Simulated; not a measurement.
# Dielectric response of BN (110) films, part 2 of 4

Aim: the electronic and static ε of zincblende BN (110) from films of several thicknesses in a field.

Plane-wave DFT, r2SCAN, built-in PAW.

So far. Step 2 (Relaxing the film, 10 atoms, units 5): The gap is 2.82 eV, with the valence edge 6.77 eV and the conduction edge 3.96 eV under the upper vacuum level.

## (3) Single point on the relaxed film, 10 atoms, units 5

The film was relaxed beforehand; a single point on the relaxed positions gives its levels and potential.

input.yaml

```yaml
crystal:
  lattice:
    - [2.55619101, 0.0, 0.0]
    - [0.0, 3.615, 0.0]
    - [0.0, 0.0, 23.112382028]
  atoms:
    - { symbol: B, position: [0.5, 0.5444245761, 0.3987532627] }
    - { symbol: "N", position: [0.0, 0.7272618739, 0.3896027301] }
    - { symbol: B, position: [0.0, -0.0052410973, 0.4425490885] }
    - { symbol: "N", position: [0.5, 0.2381689952, 0.4435317243] }
    - { symbol: B, position: [0.5, 0.495885528, 0.4999999999] }
    - { symbol: "N", position: [0.0, 0.7448857824, 0.5000000001] }
    - { symbol: B, position: [0.0, -0.0052410986, 0.5574509114] }
    - { symbol: "N", position: [0.5, 0.238168994, 0.5564682758] }
    - { symbol: B, position: [0.5, 0.5444245744, 0.6012467373] }
    - { symbol: "N", position: [0.0, 0.727261872, 0.61039727] }
kpoints:
  mp_grid: { grid: [10, 8, 1] }
hamiltonian:
  xc: r2scan
scf:
  occupations: { method: fixed }
  convergence: { dr2_threshold: 1.0e-09 }
efield:
  axis: 3
  dipole_correction: true
  ramp_position: 0.97
  ramp_width: 0.06
output:
  eigenvalues: true
  write_potential: true
  write_density: true
  volumetric_format: npy
```

Command:

```sh
dft run input.yaml --threads 4 --pin off --max-ram 12288MiB --backend cpu --events-out ev --progress --plain --runs-dir out
```

Numbers of over 12 decimals in the logs are rounded to 6 here.

What it wrote:

```text
[...]
Crystal: 10 atoms, lattice volume = 213.573 Å³
Basis set: ecut = 500 eV, 5425 PW (Γ), exchange–correlation on 80×108×720 points (64 copies of the dense FFT grid, shifted against one another)
Bands: 30, of which v1, the nominal top of the filled ones, is band 20 counted from 1 (19 counted from 0)
Symmetry: 2 space group operations
k-points: 30 of 80 (time reversal used)
[...]
SCF iter   1: F=—  HF=-2716.206263 eV  |F-HF|=—  |Δ(HF+E_count)|=         —  Δρ=9.93e-3  dr2=2.28e-1  dr2_τ=1.59e0  ethr=1.77e-3  p=-0.000 e·Å  D=-2.12e-9 V/Å  ΔV_dip=0.00 eV  dr2_dipole=7.83e-10  V_vac-E_F(+/−)=6.59/6.59 eV  ⟨swp⟩=6.0  Hψ=4371  notcnv=0  defer=238
[...]
SCF iter  11: F=-2716.568779 eV  HF=-2716.568779 eV  |F-HF|=2.09e-11  |Δ(HF+E_count)|=  4.57e-10  Δρ=1.20e-7  dr2=1.98e-11  dr2_τ=1.24e-12  ethr=1.00e-12  p=-0.000 e·Å  D=-1.36e-8 V/Å  ΔV_dip=0.00 eV  dr2_dipole=1.49e-15  V_vac-E_F(+/−)=6.77/6.77 eV  ⟨swp⟩=3.9  Hψ=3150  notcnv=0
SCF 1 converged in 11 iterations: F = -2716.568779 eV  dr2 = 1.98e-11
[...]
SCF converged after 11 iterations
[...]
Free energy (F): -2716.568779 eV
[...]
Internal energy: -2716.568779 eV  (E = F + TS)
E sigma→0 (E₀):  -2716.568779 eV
Fermi energy:    -1.811313 eV
Dipole field:    D = 0.000000 V/Å  (p = 0.000000 e·Å, saw-weighted, corrected)
Work function:   Φ+ = 6.7747 eV   Φ− = 6.7747 eV
[...]
--- Band table (eV; the first three rows and the last of 30) ---
  k-point 0: bands = [... 16 lower, -3.5179, -2.6608, -2.4087, -1.9201, 3.1685, 4.2245, 4.3605, 5.1137, ... 6 higher]
  k-point 1: bands = [... 16 lower, -3.6430, -2.9108, -2.1824, -2.1642, 3.2273, 4.2401, 4.3843, 5.2828, ... 6 higher]
  k-point 2: bands = [... 16 lower, -3.9850, -3.5427, -2.6266, -1.9184, 3.2754, 4.0253, 4.8413, 5.7503, ... 6 higher]
  k-point 29: bands = [... 16 lower, -5.2098, -4.8078, -2.4410, -1.8113, 2.4448, 3.1071, 7.4723, 8.7953, ... 6 higher]
```

Elapsed: 18 s, on 4 threads of Arm Neoverse V1, shared host; peak memory 0.91 GiB; 73 s of CPU time.

This step gave:

| Item | Value |
| --- | --- |
| dipole along the normal | 4.33e-8 e·Å |

Running mean over 1.278 Å of the planar mean; the ramp of the sawtooth is left out. Electron's electrostatic potential energy less the highest filled level against z:

| z (Å) | electron's electrostatic potential energy less the highest filled level (eV) |
| --- | --- |
| 4 | 6.77 |
| 6 | 6.77 |
| 8 | 4.49 |
| 10 | -10.7 |
| 12 | -8.91 |
| 14 | -8.13 |
| 16 | 6.66 |
| 18 | 6.77 |
| 20 | 6.77 |

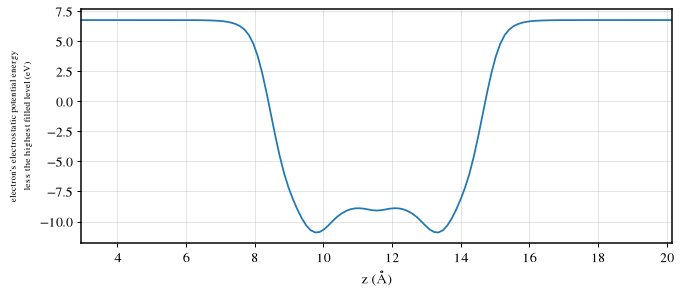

Electron's electrostatic potential energy less the highest filled level against z.

The gap is 2.82 eV, with the valence edge 6.77 eV and the conduction edge 3.96 eV under the upper vacuum level.

## (4) Single point, 10 atoms, units 5, field 0.05 V/Å

A sawtooth potential applies the field, turning back in the middle of the vacuum. With the dipole correction the typed value is the field outside the slab. The induced dipole is small, so the SCF threshold is tight.

input.yaml: that of step 3 with these lines changed.

```diff
@@ -22,3 +22,3 @@
   occupations: { method: fixed }
-  convergence: { dr2_threshold: 1.0e-09 }
+  convergence: { dr2_threshold: 1.0e-10 }
 efield:
@@ -28,4 +28,4 @@
   ramp_width: 0.06
+  amplitude: 0.05
 output:
-  eigenvalues: true
   write_potential: true
```

What it wrote:

```text
[...]
Crystal: 10 atoms, lattice volume = 213.573 Å³
Basis set: ecut = 500 eV, 5425 PW (Γ), exchange–correlation on 80×108×720 points (64 copies of the dense FFT grid, shifted against one another)
Bands: 30, of which v1, the nominal top of the filled ones, is band 20 counted from 1 (19 counted from 0)
Symmetry: 2 space group operations
k-points: 30 of 80 (time reversal used)
[...]
SCF iter   1: F=—  HF=-2716.207743 eV  |F-HF|=—  |Δ(HF+E_count)|=         —  Δρ=9.94e-3  dr2=2.32e-1  dr2_τ=1.59e0  ethr=1.77e-3  p=-0.000 e·Å  D=-2.12e-9 V/Å  ΔV_dip=0.00 eV  dr2_dipole=1.50e-3  V_vac-E_F(+/−)=7.09/6.03 eV  ⟨swp⟩=6.1  Hψ=4379  notcnv=0  defer=240
[...]
SCF iter  12: F=-2716.569145 eV  HF=-2716.569145 eV  |F-HF|=5.46e-12  |Δ(HF+E_count)|=  6.37e-11  Δρ=4.38e-8  dr2=2.28e-12  dr2_τ=1.90e-13  ethr=1.00e-12  p=0.015 e·Å  D=1.24e-2 V/Å  ΔV_dip=-0.29 eV  dr2_dipole=1.43e-17  V_vac-E_F(+/−)=7.14/6.37 eV  ⟨swp⟩=4.1  Hψ=2603  notcnv=0
SCF 1 converged in 12 iterations: F = -2716.569145 eV  dr2 = 2.28e-12
[...]
SCF converged after 12 iterations
[...]
Free energy (F): -2716.569145 eV
[...]
Internal energy: -2716.569145 eV  (E = F + TS)
E sigma→0 (E₀):  -2716.569145 eV
Fermi energy:    -1.810446 eV
Dipole field:    D = 0.012405 V/Å  (p = 0.014641 e·Å, saw-weighted, corrected)
Work function:   not extracted (applied field tilts the vacuum); planar V_es + V_field profile in the machine report
[...]
--- Band table (eV; the first three rows and the last of 30) ---
  k-point 0: bands = [... 16 lower, -3.5180, -2.6607, -2.4095, -1.9194, 3.1680, 4.1952, 4.3809, 4.9905, ... 6 higher]
  k-point 1: bands = [... 16 lower, -3.6432, -2.9108, -2.1947, -2.1519, 3.2266, 4.2240, 4.3926, 5.1384, ... 6 higher]
  k-point 2: bands = [... 16 lower, -3.9851, -3.5426, -2.6273, -1.9178, 3.2742, 4.0249, 4.8362, 5.6190, ... 6 higher]
  k-point 29: bands = [... 16 lower, -5.2103, -4.8075, -2.4420, -1.8104, 2.4437, 3.1081, 7.4721, 8.7950, ... 6 higher]
```

Wall time 19 s (4 threads); peak memory 0.91 GiB.

This step gave:

- gap on the k-mesh: 2.813 eV
- dipole along the normal: 0.01464 e·Å

The dipole is 0.0146 e·Å, and the gap on the mesh 2.813 eV.

## (5) Atoms held, 10 atoms, units 5, field -0.05 V/Å

input.yaml: that of step 4 with these lines changed.

```diff
@@ -28,3 +28,3 @@
   ramp_width: 0.06
-  amplitude: 0.05
+  amplitude: -0.05
 output:
```

What it wrote:

```text
[...]
Crystal: 10 atoms, lattice volume = 213.573 Å³
Basis set: ecut = 500 eV, 5425 PW (Γ), exchange–correlation on 80×108×720 points (64 copies of the dense FFT grid, shifted against one another)
Bands: 30, of which v1, the nominal top of the filled ones, is band 20 counted from 1 (19 counted from 0)
Symmetry: 2 space group operations
k-points: 30 of 80 (time reversal used)
[...]
k-point 0: bands = [... 16 lower, -3.5180, -2.6607, -2.4095, -1.9194, 3.1680, 4.1952, 4.3809, 4.9905, ... 6 higher]
  k-point 1: bands = [... 16 lower, -3.6432, -2.9108, -2.1947, -2.1519, 3.2266, 4.2240, 4.3926, 5.1384, ... 6 higher]
  k-point 2: bands = [... 16 lower, -3.9851, -3.5426, -2.6273, -1.9178, 3.2742, 4.0249, 4.8362, 5.6190, ... 6 higher]
  k-point 29: bands = [... 16 lower, -5.2103, -4.8075, -2.4420, -1.8104, 2.4437, 3.1081, 7.4721, 8.7950, ... 6 higher]
[key lines of the parts left out:]
SCF converged after 12 iterations
Free energy (F): -2716.569145 eV
Fermi energy:    -1.810447 eV
Dipole field:    D = -0.012405 V/Å  (p = -0.014641 e·Å, saw-weighted, corrected)
```

Elapsed: 20 s, on 4 threads; peak memory 0.91 GiB.

The dipole is -0.0146 e·Å, and the gap on the mesh 2.813 eV.

## (6) Response with the atoms held, 10 atoms, units 5

This step: plane-wave DFT, r2SCAN, built-in PAW; response to a field along the normal, atoms held.

The two fields give this film's response with the atoms held: the electronic part.

Numbers from this step:

| Property | Result |
| --- | --- |
| equivalent conductor thickness p/(ε₀AE) | 5.734 Å |
| distance between the outer atoms | 5.103 Å |
| thickness | 6.391 Å |

Local field over the applied field, running mean. From the potentials at -0.05 and 0.05 V/Å; running mean over 1.278 Å, taken twice. Table of local field over applied field by z:

```csv
z (Å),local field over applied field
6,0.991
8,0.625
10,0.182
12,0.201
14,0.237
16,0.899
18,0.999
```

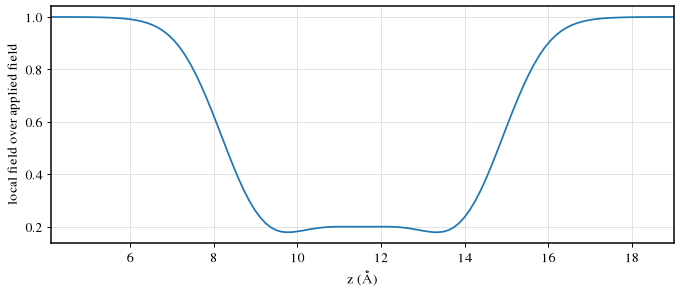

Local field over applied field against z.

The induced electron density oscillates, so the rows of the table below give means over windows of 2 Å about each position, cut where the curve ends. Its maxima inside the range that stand out by 2 % of the span (Å: e/Å³ per V/Å): 8.2: 0.00335, 9.1: 0.00188, 10.5: 0.00129, 11.8: 0.00141, 13.2: 0.00167, 14.3: -0.00109. Its minima: 8.9: 0.00109, 9.9: -0.00167, 11.3: -0.00141, 12.6: -0.00129, 14.0: -0.00188, 14.9: -0.00335.

Electrons, planar mean, per unit field. Table of induced electron density by z; means over each step:

```csv
z (Å),induced electron density (e/Å³ per V/Å)
6,1.3e-4
8,0.00201
10,1.9e-4
12,-1.9e-4
14,-9.9e-4
16,-0.00112
18,-1.5e-5
```

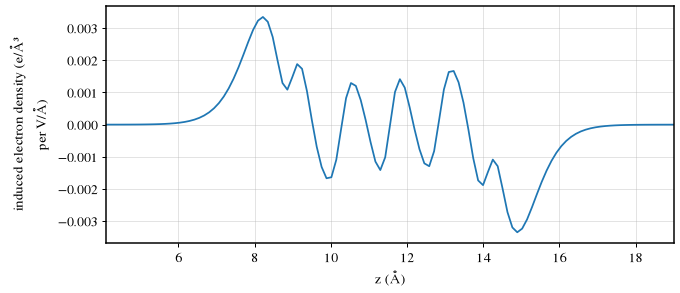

Induced electron density against z.

By hand: between -0.05 and 0.05 V/Å the dipole changes by 0.02928 e·Å, a slope of 0.2928 e·Å²/V. A perfect conductor of thickness t has p = ε₀AEt, so t = 180.95 × 0.2928 / 9.241 = 5.73 Å (e/ε₀ = 180.95 V·Å, A in Å²).

The induced dipole is that of a conductor 5.73 Å thick.

## (7) Relaxing in the field, 10 atoms, field 0.05 V/Å

This step: plane-wave DFT, r2SCAN, built-in PAW.

Now the atoms may follow the field. A weak field makes forces of meV/Å to tens of meV/Å, so the force tolerance is set well below the usual one.

input.yaml: that of step 5 with these lines changed.

```diff
@@ -28,3 +28,6 @@
   ramp_width: 0.06
-  amplitude: -0.05
+  amplitude: 0.05
+relax:
+  f_tol: 0.0006
+  max_steps: 70
 output:
```

What it wrote:

```text
[...]
Crystal: 10 atoms, lattice volume = 213.573 Å³
Basis set: ecut = 500 eV, 5425 PW (Γ), exchange–correlation on 80×108×720 points (64 copies of the dense FFT grid, shifted against one another)
Bands: 30, of which v1, the nominal top of the filled ones, is band 20 counted from 1 (19 counted from 0)
Symmetry: 2 space group operations
k-points: 30 of 80 (time reversal used)
[...]
SCF iter   1: F=—  HF=-2716.207743 eV  |F-HF|=—  |Δ(HF+E_count)|=         —  Δρ=9.94e-3  dr2=2.32e-1  dr2_τ=1.59e0  ethr=1.77e-3  p=-0.000 e·Å  D=-2.12e-9 V/Å  ΔV_dip=0.00 eV  dr2_dipole=1.50e-3  V_vac-E_F(+/−)=7.09/6.03 eV  ⟨swp⟩=6.1  Hψ=4379  notcnv=0  defer=240
[...]
SCF iter  11: F=-2716.569145 eV  HF=-2716.569145 eV  |F-HF|=1.32e-11  |Δ(HF+E_count)|=  7.19e-10  Δρ=1.44e-7  dr2=2.70e-11  dr2_τ=2.34e-12  ethr=1.00e-12  p=0.015 e·Å  D=1.24e-2 V/Å  ΔV_dip=-0.29 eV  dr2_dipole=3.08e-13  V_vac-E_F(+/−)=7.14/6.37 eV  ⟨swp⟩=8.8  Hψ=5244  notcnv=0
SCF 1 converged in 11 iterations: F = -2716.569145 eV  dr2 = 2.70e-11
[...]
relax step   1: F+E_penalty+E_count = -2716.56914515 eV  Δ(F+E_penalty+E_count) = +0.000e0 eV  max|allowed force component| = 2.444e-2 eV/Å  Δτ_max = 0.0000 Å  (11 SCF iters, accepted)
[...]
SCF iter   7: F=-2716.569176 eV  HF=-2716.569176 eV  |F-HF|=1.09e-11  |Δ(HF+E_count)|=  2.81e-10  Δρ=1.41e-7  dr2=2.47e-11  dr2_τ=1.92e-12  ethr=1.00e-12  p=0.016 e·Å  D=1.32e-2 V/Å  ΔV_dip=-0.31 eV  dr2_dipole=1.37e-13  V_vac-E_F(+/−)=7.13/6.38 eV  ⟨swp⟩=8.4  Hψ=5094  notcnv=0
SCF 2 converged in 7 iterations: F = -2716.569176 eV  dr2 = 2.47e-11
relax step   2: F+E_penalty+E_count = -2716.56917592 eV  Δ(F+E_penalty+E_count) = -3.076e-5 eV  max|allowed force component| = 1.231e-2 eV/Å  Δτ_max = 0.0005 Å  (7 SCF iters, accepted)
SCF iter   1: F=—  HF=-2716.569171 eV  |F-HF|=—  |Δ(HF+E_count)|=         —  Δρ=1.22e-4  dr2=3.72e-5  dr2_τ=4.76e-5  ethr=1.33e-6  p=0.016 e·Å  D=1.32e-2 V/Å  ΔV_dip=-0.31 eV  dr2_dipole=6.54e-6  V_vac-E_F(+/−)=7.13/6.38 eV  ⟨swp⟩=2.1  Hψ=1984  notcnv=0  defer=240
[...]
SCF iter   7: F=-2716.569188 eV  HF=-2716.569188 eV  |F-HF|=1.27e-11  |Δ(HF+E_count)|=  6.54e-10  Δρ=2.22e-7  dr2=5.38e-11  dr2_τ=4.67e-12  ethr=1.00e-12  p=0.016 e·Å  D=1.39e-2 V/Å  ΔV_dip=-0.32 eV  dr2_dipole=2.55e-14  V_vac-E_F(+/−)=7.12/6.39 eV  ⟨swp⟩=8.9  Hψ=5317  notcnv=0
SCF 3 converged in 7 iterations: F = -2716.569188 eV  dr2 = 5.38e-11
relax step   3: F+E_penalty+E_count = -2716.56918799 eV  Δ(F+E_penalty+E_count) = -1.208e-5 eV  max|allowed force component| = 3.308e-3 eV/Å  Δτ_max = 0.0008 Å  (7 SCF iters, accepted)
[...]
relax step   4: F+E_penalty+E_count = -2716.56918863 eV  Δ(F+E_penalty+E_count) = -6.384e-7 eV  max|allowed force component| = 9.584e-4 eV/Å  Δτ_max = 0.0002 Å  (6 SCF iters, accepted)
SCF iter   1: F=—  HF=-2716.569189 eV  |F-HF|=—  |Δ(HF+E_count)|=         —  Δρ=2.03e-6  dr2=7.65e-9  dr2_τ=9.40e-9  ethr=2.63e-10  p=0.016 e·Å  D=1.39e-2 V/Å  ΔV_dip=-0.32 eV  dr2_dipole=6.98e-10  V_vac-E_F(+/−)=7.12/6.39 eV  ⟨swp⟩=3.5  Hψ=2377  notcnv=0  defer=214
[...]
SCF iter   4: F=-2716.569189 eV  HF=-2716.569189 eV  |F-HF|=3.64e-11  |Δ(HF+E_count)|=  6.18e-11  Δρ=1.53e-7  dr2=2.23e-11  dr2_τ=1.72e-12  ethr=1.00e-12  p=0.016 e·Å  D=1.39e-2 V/Å  ΔV_dip=-0.32 eV  dr2_dipole=1.23e-13  V_vac-E_F(+/−)=7.12/6.39 eV  ⟨swp⟩=8.1  Hψ=4903  notcnv=0
SCF 5 converged in 4 iterations: F = -2716.569189 eV  dr2 = 2.23e-11
relax step   5: F+E_penalty+E_count = -2716.56918866 eV  Δ(F+E_penalty+E_count) = -3.218e-8 eV  max|allowed force component| = 3.308e-4 eV/Å  Δτ_max = 0.0000 Å  (4 SCF iters, accepted)
NSCF: frozen V_eff on 30 k-points
[...]
SCF iter   2: F=-2716.569189 eV  HF=-2716.569189 eV  |F-HF|=4.77e-11  |Δ(HF+E_count)|=  2.00e-11  Δρ=8.37e-8  dr2=6.31e-12  dr2_τ=4.15e-13  ethr=1.00e-12  p=0.016 e·Å  D=1.39e-2 V/Å  ΔV_dip=-0.32 eV  dr2_dipole=3.09e-13  V_vac-E_F(+/−)=7.12/6.39 eV  ⟨swp⟩=7.1  Hψ=4454  notcnv=0
SCF 6 converged in 2 iterations: F = -2716.569189 eV  dr2 = 6.31e-12
[...]
SCF converged after 2 iterations
[...]
Free energy (F): -2716.569189 eV
[...]
Internal energy: -2716.569189 eV  (E = F + TS)
E sigma→0 (E₀):  -2716.569189 eV
Fermi energy:    -1.811022 eV
Dipole field:    D = 0.013876 V/Å  (p = 0.016378 e·Å, saw-weighted, corrected)
Work function:   not extracted (applied field tilts the vacuum); planar V_es + V_field profile in the machine report
[...]
--- Forces (eV/Å), atoms counted from 1 ---
  atom   1  B      0.00000000     0.00017244    -0.00006866
  atom   2  N      0.00000000    -0.00018492    -0.00010216
  atom   3  B      0.00000000    -0.00006405     0.00018712
  atom   4  N      0.00000000     0.00006235     0.00016596
  atom   5  B      0.00000000    -0.00000241    -0.00033365
  atom   6  N      0.00000000    -0.00000032    -0.00002721
  atom   7  B      0.00000000     0.00005201     0.00018968
  atom   8  N      0.00000000    -0.00005915     0.00016597
  atom   9  B      0.00000000    -0.00019332    -0.00008027
  atom  10  N      0.00000000     0.00019552    -0.00009767
  max |Σ_I F_I| component: 2.18e-5 eV/Å
--- Band table (eV; the first three rows and the last of 30) ---
  k-point 0: bands = [... 16 lower, -3.5178, -2.6604, -2.4090, -1.9199, 3.1684, 4.2040, 4.3727, 5.0007, ... 6 higher]
  k-point 1: bands = [... 16 lower, -3.6429, -2.9105, -2.1875, -2.1591, 3.2271, 4.2296, 4.3878, 5.1487, ... 6 higher]
  k-point 2: bands = [... 16 lower, -3.9848, -3.5423, -2.6268, -1.9182, 3.2751, 4.0246, 4.8371, 5.6294, ... 6 higher]
  k-point 29: bands = [... 16 lower, -5.2099, -4.8078, -2.4414, -1.8110, 2.4446, 3.1073, 7.4725, 8.7952, ... 6 higher]
--- Relaxed structure (5 steps of the walk, 5 accepted, 0 SCFs on fresh bases) ---
  F+E_penalty+E_count = -2716.56918866 eV   max|allowed force component| = 3.308e-4 eV/Å
  atoms:
    - { symbol: B, position: [0.5, 0.544296, 0.398769] }
    - { symbol: N, position: [0.0, 0.727131, 0.389577] }
    - { symbol: B, position: [0.0, -0.00532151, 0.442564] }
    - { symbol: N, position: [0.5, 0.238088, 0.443524] }
    - { symbol: B, position: [0.5, 0.495875, 0.500016] }
    - { symbol: N, position: [0.0, 0.744886, 0.499983] }
    - { symbol: B, position: [0.0, -0.00516753, 0.557467] }
    - { symbol: N, position: [0.5, 0.238257, 0.556463] }
    - { symbol: B, position: [0.5, 0.544558, 0.601264] }
    - { symbol: N, position: [0.0, 0.727398, 0.610372] }
```

It took 53 s on 4 threads; peak memory 0.93 GiB; 3.5 min of CPU time.

No atom moved by 0.005 Å in the relaxation.

This step gave:

| Property | Result |
| --- | --- |
| gap on the k-mesh | 2.815 eV |
| dipole along the normal | 0.01638 e·Å |

The relaxation took 5 steps and lowered the energy by 4.4e-5 eV; the largest force on the free atoms ends at 3.3e-4 eV/Å.

The dipole is 0.0164 e·Å, and the gap on the mesh 2.815 eV.

## (8) Relaxing in the field, 10 atoms, field -0.05 V/Å

The opposite sign, again from the field-free geometry; the difference of the two cancels what relaxes without a field.

input.yaml: that of step 7 with these lines changed.

```diff
@@ -28,3 +28,3 @@
   ramp_width: 0.06
-  amplitude: 0.05
+  amplitude: -0.05
 relax:
```

What it wrote:

```text
[...]
Crystal: 10 atoms, lattice volume = 213.573 Å³
Basis set: ecut = 500 eV, 5425 PW (Γ), exchange–correlation on 80×108×720 points (64 copies of the dense FFT grid, shifted against one another)
Bands: 30, of which v1, the nominal top of the filled ones, is band 20 counted from 1 (19 counted from 0)
Symmetry: 2 space group operations
k-points: 30 of 80 (time reversal used)
[...]
- { symbol: B, position: [0.0, -0.00516753, 0.442533] }
    - { symbol: N, position: [0.5, 0.238257, 0.443537] }
    - { symbol: B, position: [0.5, 0.495875, 0.499984] }
    - { symbol: N, position: [0.0, 0.744886, 0.500017] }
    - { symbol: B, position: [0.0, -0.00532151, 0.557436] }
    - { symbol: N, position: [0.5, 0.238088, 0.556476] }
    - { symbol: B, position: [0.5, 0.544296, 0.601231] }
    - { symbol: N, position: [0.0, 0.727131, 0.610423] }
[key lines of the parts left out:]
SCF converged after 2 iterations
Free energy (F): -2716.569189 eV
Fermi energy:    -1.811022 eV
Dipole field:    D = -0.013876 V/Å  (p = -0.016378 e·Å, saw-weighted, corrected)
```

The job ended after 52 s (4 threads; peak memory 0.94 GiB).

No atom moved by 0.005 Å in the relaxation.

The relaxation took 5 steps and lowered the energy by 4.4e-5 eV; the largest force on the free atoms ends at 3.3e-4 eV/Å.

The dipole is -0.0164 e·Å, and the gap on the mesh 2.815 eV.

## (9) Response with the atoms relaxed, 10 atoms, units 5

This step: plane-wave DFT, r2SCAN, built-in PAW; response to a field along the normal, atoms relaxed.

The two relaxed runs give the static response.

Numbers from this step:

```yaml
equivalent_conductor_thickness_p_eps_0ae: 6.414 Å
```

Local field over the applied field, running mean. From the potentials at -0.05 and 0.05 V/Å; running mean over 1.278 Å, taken twice. The local field over applied field by z:

| z (Å) | local field over applied field |
| --- | --- |
| 5 | 0.999 |
| 6 | 0.991 |
| 7 | 0.912 |
| 8 | 0.581 |
| 9 | 0.232 |
| 10 | 0.0138 |
| 11 | 0.122 |
| 12 | 0.131 |
| 13 | 0.0139 |
| 14 | 0.192 |
| 15 | 0.537 |
| 16 | 0.886 |
| 17 | 0.989 |
| 18 | 0.999 |
| 19 | 1.000 |

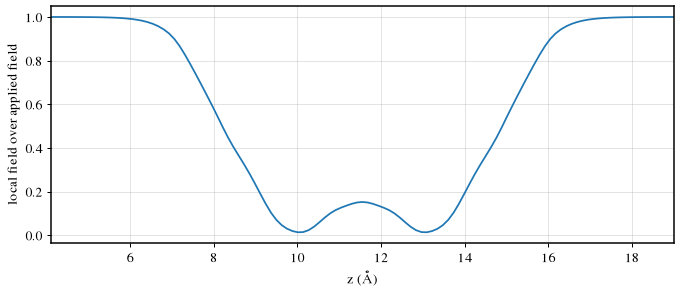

Local field over applied field against z.

The induced dipole is that of a conductor 6.41 Å thick.

(Continued in part 3 of 4.)

[Logs are printed without paths, hosts, clocks, repeated set-up lines and the standing remarks that a program may print on its own settings, such as how far it seeks lower states.]

[Hosts, paths, dates, database ids (printed as entryN), source tags and the programs' standing remarks are cut or masked in the printed files.]

[Maps of the electrostatic potential energy from the program leave out the sawtooth potential of an applied field or a dipole correction, so their vacuum need not be flat; planar profiles and work functions include it.]
